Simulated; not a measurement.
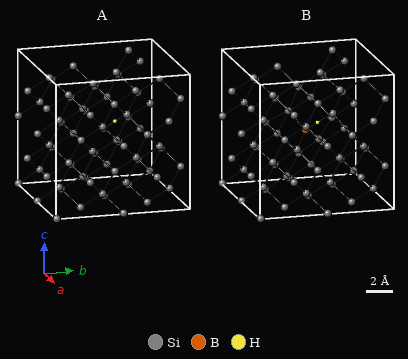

Two geometries of a defect cell of composition Si₆₃BH, drawn at one scale. One is the start of a relaxation, the other its converged end. The picture is a ball-and-stick view of the cell of the calculation (origin shifted), seen slightly off an axis.

The calculation used DFT, PBEsol, PAW, plane waves. Set-up: plane-wave cutoff 420 eV; k-point mesh 1 × 1 × 1; mesh shifted by (0.25, 0.25, 0.25); no spin polarisation; atoms relaxed in a fixed cell; force threshold 0.03 eV/Å; at most 80 steps.

Q: Which one is relaxed?

A: Structure B is the relaxed one. Over 4 accepted moves (5 points after the start) the energy falls by 2.533 eV per cell of the calculation. The largest force component goes from 4 to 0.019 eV/Å. The line search rejected the trial step at point 4 of the run. The largest move is that of the B atom, 0.26 Å along [−1 −1 −1]. By element the largest moves are B 0.26 Å, Si 0.23 Å, H 0.18 Å. The cell doesn't change. Some distances before and after: B–Si 2.529 → 2.976 Å, H–Si 1.282 → 1.641 Å, B–Si 2.350 → 2.059 Å, B–Si 2.301 → 2.059 Å. Among the angles between lasting bonds that change: Si–Si–Si 107.7° → 114.2°, Si–Si–Si 110.4° → 104.3°, Si–Si–Si 107.8° → 101.9°.

Timing: the PBEsol relaxation behind this (65 atoms in its input) took 50 s (wall time) on 7 threads of Arm Neoverse V2. Launch command: `dft run in.yaml --threads 7 --pin off --max-ram 26600MiB --runs-dir r --events-out ev --progress --plain`. The host was shared, so the time is rough. The program was a development build.
